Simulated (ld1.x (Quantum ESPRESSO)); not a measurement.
**Pseudopotential generation for Ho**

System: holmium (Ho, Z = 67), core [Kr], reference valence 4d10 4f11 5s2 5p6 5d0 6s2 6p0, valence charge 31.
Method: TM potential, revPBE, scalar-relativistic, made with ld1.x (Quantum ESPRESSO) 7.5.

**Input**
```
 &input
   title='Ho', zed=67., rel=1, dft='REVPBE', iswitch=3,
   config='[Xe] 4f11 5d0 6s2 6p0',
   nld=4, rlderiv=1.85, eminld=-14.0, emaxld=5.0, deld=0.04
 /
 &inputp
   pseudotype=2, tm=.true., lloc=-1, rcloc=0.80,
   nlcc=.false.,
   file_pseudopw='Ho.UPF', file_wfcaegen='ae.wfc', file_wfcncgen='nc.wfc', file_beta='beta', file_chi='chi'
 /
4
5S  1  0   2.00   0.00  1.30  1.30  0.0
5P  2  1   6.00   0.00  1.70  1.70  0.0
4D  3  2  10.00   0.00  0.70  0.70  0.0
4F  4  3  11.00   0.00  0.85  0.85  0.0
 &test
   configts(1)='4d10 4f11 5s2 5p6 5d0 6s2 6p0'
 /
```

Run as:
```bash
ld1.x < Ho.in > Ho.out
```

**Output**
```
     Program LD1 v.7.5
     --------------------------- All-electron run ----------------------------

     Ho
     scalar relativistic calculation

     atomic number is 67.00
     dft =REVPBE   lsd =0 sic =0 latt =0  beta=0.20 tr2=1.0E-14
     Exchange-correlation= REVPBE
                           (   1   4   4   4   0   0   0)
     mesh =1265 r(mesh) =  99.01857 a.u. xmin = -7.00 dx = 0.01250
     1 Ry =  13.60569312 eV, c = 137.03599908

     n l     nl                  e(Ry)          e(Ha)          e(eV)
     1 0     1S 1( 2.00)     -4079.3576     -2039.6788    -55502.4880
     2 0     2S 1( 2.00)      -682.3347      -341.1673     -9283.6363
     2 1     2P 1( 6.00)      -604.3968      -302.1984     -8223.2372
     3 0     3S 1( 2.00)      -152.3981       -76.1991     -2073.4823
     3 1     3P 1( 6.00)      -128.5874       -64.2937     -1749.5210
     4 0     4S 1( 2.00)       -30.1041       -15.0521      -409.5875
     4 1     4P 1( 6.00)       -22.2711       -11.1356      -303.0138
     3 2     3D 1(10.00)       -98.4127       -49.2063     -1338.9727
     5 0     5S 1( 2.00)        -3.7024        -1.8512       -50.3731
     5 1     5P 1( 6.00)        -1.9008        -0.9504       -25.8617
     4 2     4D 1(10.00)       -11.6975        -5.8488      -159.1531
     4 3     4F 1(11.00)        -0.2291        -0.1145        -3.1166
     5 2     5D 1( 0.00)        -0.0731        -0.0366        -0.9947
     6 0     6S 1( 2.00)        -0.2746        -0.1373        -3.7364
     6 1     6P 1( 0.00)        -0.0841        -0.0420        -1.1436

     final scf error:  2.1E-15 reached in  31 iterations

     Etot =  -25233.327032 Ry,  -12616.663516 Ha, -343316.904073 eV

     Ekin =   27293.012404 Ry,   13646.506202 Ha,  371340.351167 eV
     Encl =  -61841.304107 Ry,  -30920.652054 Ha, -841393.806007 eV
     Eh   =    9856.095935 Ry,    4928.047968 Ha,  134099.016684 eV
     Exc  =    -541.131264 Ry,    -270.565632 Ha,   -7362.465917 eV

     normalization and overlap integrals

     s(1S/1S) =  1.000000  <r> =   0.0207  <r2> =    0.0006  r(max) =   0.0132
     s(2S/2S) =  1.000000  <r> =   0.0881  <r2> =    0.0092  r(max) =   0.0749
     s(2P/2P) =  1.000000  <r> =   0.0781  <r2> =    0.0074  r(max) =   0.0605
     s(3S/3S) =  1.000000  <r> =   0.2298  <r2> =    0.0604  r(max) =   0.2113
     s(3P/3P) =  1.000000  <r> =   0.2289  <r2> =    0.0607  r(max) =   0.2086
     s(4S/4S) =  1.000000  <r> =   0.5188  <r2> =    0.3038  r(max) =   0.4821
     s(4P/4P) =  1.000000  <r> =   0.5501  <r2> =    0.3443  r(max) =   0.5068
     s(3D/3D) =  1.000000  <r> =   0.2078  <r2> =    0.0507  r(max) =   0.1687
     s(5S/5S) =  1.000000  <r> =   1.2768  <r2> =    1.8373  r(max) =   1.1420
     s(5P/5P) =  1.000000  <r> =   1.5201  <r2> =    2.6375  r(max) =   1.2941
     s(4D/4D) =  1.000000  <r> =   0.5964  <r2> =    0.4131  r(max) =   0.5261
     s(4F/4F) =  1.000001  <r> =   0.8557  <r2> =    1.0300  r(max) =   0.5261
     s(5D/5D) =  1.000000  <r> =   3.6623  <r2> =   17.7357  r(max) =   2.1071
     s(6S/6S) =  1.000000  <r> =   4.0901  <r2> =   19.1093  r(max) =   3.4740
     s(6P/6P) =  1.000000  <r> =   6.0247  <r2> =   42.2332  r(max) =   4.7484

     ------------------------ End of All-electron run ------------------------

     --------------------- Generating NC pseudopotential ---------------------

      Generating local potential from pseudized AE potential:
      Matching radius rcloc =   0.8000

      Local pseudo, rcloc= 0.795 Estimated cut-off energy=    39.29 Ry

      Wfc   5S  rcut= 1.310  Using Troullier-Martins method

      Wfc   5P  rcut= 1.683  Using Troullier-Martins method

      Wfc   4D  rcut= 0.701  Using Troullier-Martins method

      Wfc   4F  rcut= 0.857  Using Troullier-Martins method

       Warning: n=2, l=0 expected 1 nodes, found 2
       Setting wfc to zero for this iteration
       (This warning will only be printed once per wavefunction)

     ------------------- End of pseudopotential generation -------------------

     --------------------------- All-electron run ----------------------------

     Ho
     scalar relativistic calculation

     atomic number is 67.00
     dft =REVPBE   lsd =0 sic =0 latt =0  beta=0.20 tr2=1.0E-14
     Exchange-correlation= REVPBE
                           (   1   4   4   4   0   0   0)
     mesh =1265 r(mesh) =  99.01857 a.u. xmin = -7.00 dx = 0.01250
     1 Ry =  13.60569312 eV, c = 137.03599908

     n l     nl                  e(Ry)          e(Ha)          e(eV)
     1 0     1S 1( 2.00)     -4079.3576     -2039.6788    -55502.4880
     2 0     2S 1( 2.00)      -682.3347      -341.1673     -9283.6363
     2 1     2P 1( 6.00)      -604.3968      -302.1984     -8223.2372
     3 0     3S 1( 2.00)      -152.3981       -76.1991     -2073.4823
     3 1     3P 1( 6.00)      -128.5874       -64.2937     -1749.5210
     4 0     4S 1( 2.00)       -30.1041       -15.0521      -409.5875
     4 1     4P 1( 6.00)       -22.2711       -11.1356      -303.0138
     3 2     3D 1(10.00)       -98.4127       -49.2063     -1338.9727
     5 0     5S 1( 2.00)        -3.7024        -1.8512       -50.3731
     5 1     5P 1( 6.00)        -1.9008        -0.9504       -25.8617
     4 2     4D 1(10.00)       -11.6975        -5.8488      -159.1531
     4 3     4F 1(11.00)        -0.2291        -0.1145        -3.1166
     5 2     5D 1( 0.00)        -0.0731        -0.0366        -0.9947
     6 0     6S 1( 2.00)        -0.2746        -0.1373        -3.7364
     6 1     6P 1( 0.00)        -0.0841        -0.0420        -1.1436

     final scf error:  2.1E-15 reached in  31 iterations

     Etot =  -25233.327032 Ry,  -12616.663516 Ha, -343316.904073 eV

     Ekin =   27293.012404 Ry,   13646.506202 Ha,  371340.351167 eV
     Encl =  -61841.304107 Ry,  -30920.652054 Ha, -841393.806007 eV
     Eh   =    9856.095935 Ry,    4928.047968 Ha,  134099.016684 eV
     Exc  =    -541.131264 Ry,    -270.565632 Ha,   -7362.465917 eV

     normalization and overlap integrals

     s(1S/1S) =  1.000000  <r> =   0.0207  <r2> =    0.0006  r(max) =   0.0132
     s(2S/2S) =  1.000000  <r> =   0.0881  <r2> =    0.0092  r(max) =   0.0749
     s(2P/2P) =  1.000000  <r> =   0.0781  <r2> =    0.0074  r(max) =   0.0605
     s(3S/3S) =  1.000000  <r> =   0.2298  <r2> =    0.0604  r(max) =   0.2113
     s(3P/3P) =  1.000000  <r> =   0.2289  <r2> =    0.0607  r(max) =   0.2086
     s(4S/4S) =  1.000000  <r> =   0.5188  <r2> =    0.3038  r(max) =   0.4821
     s(4P/4P) =  1.000000  <r> =   0.5501  <r2> =    0.3443  r(max) =   0.5068
     s(3D/3D) =  1.000000  <r> =   0.2078  <r2> =    0.0507  r(max) =   0.1687
     s(5S/5S) =  1.000000  <r> =   1.2768  <r2> =    1.8373  r(max) =   1.1420
     s(5P/5P) =  1.000000  <r> =   1.5201  <r2> =    2.6375  r(max) =   1.2941
     s(4D/4D) =  1.000000  <r> =   0.5964  <r2> =    0.4131  r(max) =   0.5261
     s(4F/4F) =  1.000001  <r> =   0.8557  <r2> =    1.0300  r(max) =   0.5261
     s(5D/5D) =  1.000000  <r> =   3.6623  <r2> =   17.7357  r(max) =   2.1071
     s(6S/6S) =  1.000000  <r> =   4.0901  <r2> =   19.1093  r(max) =   3.4740
     s(6P/6P) =  1.000000  <r> =   6.0247  <r2> =   42.2332  r(max) =   4.7484

     ------------------------ End of All-electron run ------------------------

     Computing logarithmic derivative in   1.84795

       Warning: n=4, l=3 expected 0 nodes, found 1
       Setting wfc to zero for this iteration
       (This warning will only be printed once per wavefunction)

 %%%%%%%%%%%%%%%%%%%%%%%%%%%%%%%%%%%%%%%%%%%%%%%%%%%%%%%%%%%%%%%%%%%%%%%%%%%%%%
     Error in routine run_pseudo (1):
     Errors in PS-KS equation
 %%%%%%%%%%%%%%%%%%%%%%%%%%%%%%%%%%%%%%%%%%%%%%%%%%%%%%%%%%%%%%%%%%%%%%%%%%%%%%

     stopping ...
```

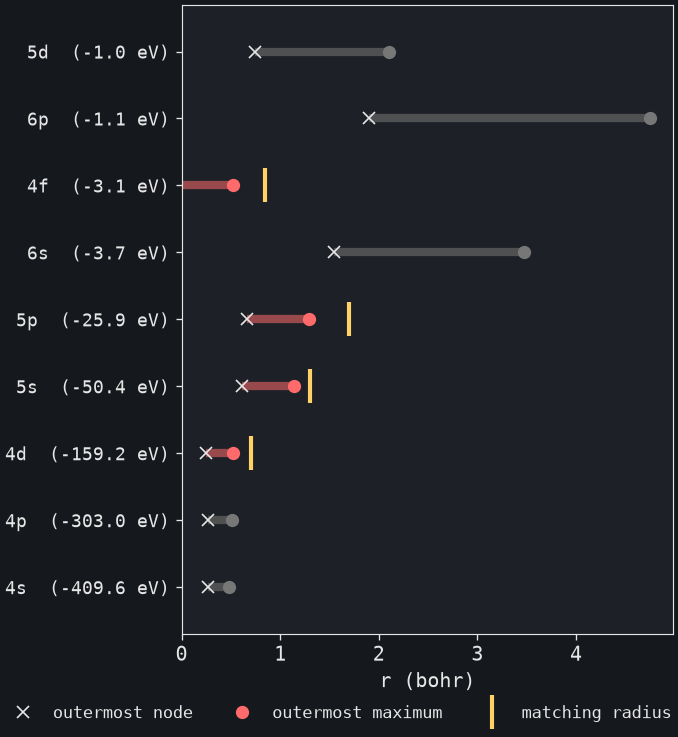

Fig. 1: Outer shells of the all-electron reference atom: each bar runs from the outermost node (or the nucleus) to the outermost maximum of u(r); the tick is the radius chosen for the pseudo-wave. Shells without a tick have no pseudo-wave of their own. Levels, nodes and maxima are from ld1.x, scalar-relativistic.

- Radii against the shells: 4d: 0.70 bohr, outside the maximum; 5s: 1.30 bohr, outside the maximum; 5p: 1.70 bohr, outside the maximum; 4f: 0.85 bohr, outside the maximum.

**Outcome**

- outcome: ended with an error
- hardware: 1 CPU thread, shared host
- wall time: 0.79 s

**What went wrong**

The generator stopped with the message “run_pseudo: Errors in PS-KS equation”. In words: the pseudo-atom solver did not find the valence states with the expected number of nodes, which is the usual sign of a ghost state.
